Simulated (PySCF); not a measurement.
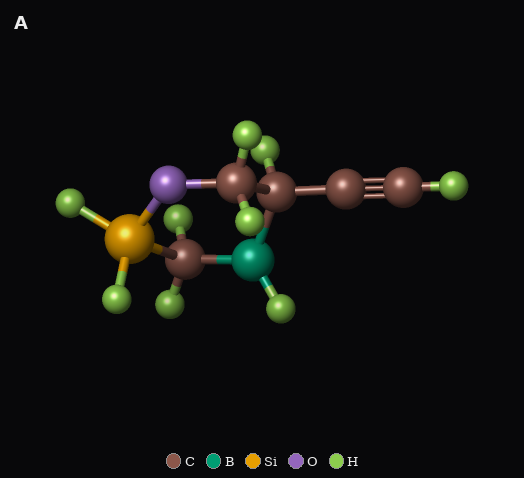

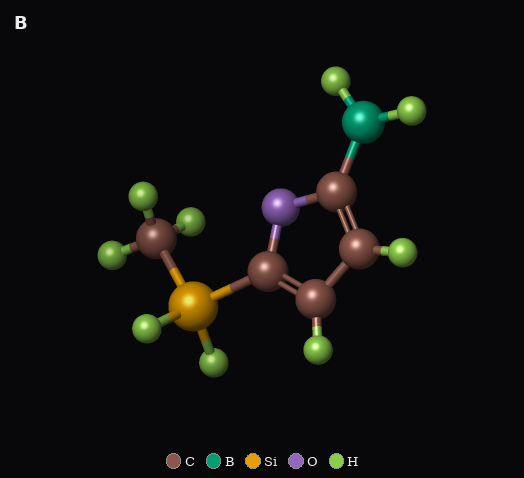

2 stationary structures of one formula. Geometries: GFN2-xTB. Electronic energies: PBE0/pcSseg-1 (PySCF 2.14.0), without zero-point energy. No frequency run is at hand to confirm each as a minimum. Each is one conformer, not always the lowest.

Which is lowest in energy, and by how much?

B is lowest; A lies 13.8 kcal/mol above it. A is `C#C[C@H]1BC[SiH2]OC1`, B is `Bc1ccc([SiH2]C)o1`.

The geometry is semi-empirical. Around B, Si such bond lengths and angles can be off by a tenth of an ångström or more and by several degrees, and values that hang on the shape move with them.

Timing: of two timed runs behind this (PBE0/pcSseg-1 NMR shielding; inputs of 17 atoms), the shorter took 54 s of wall time and the longer 69 s, on one thread of Arm Neoverse N1. The hosts were shared, so the times are rough.
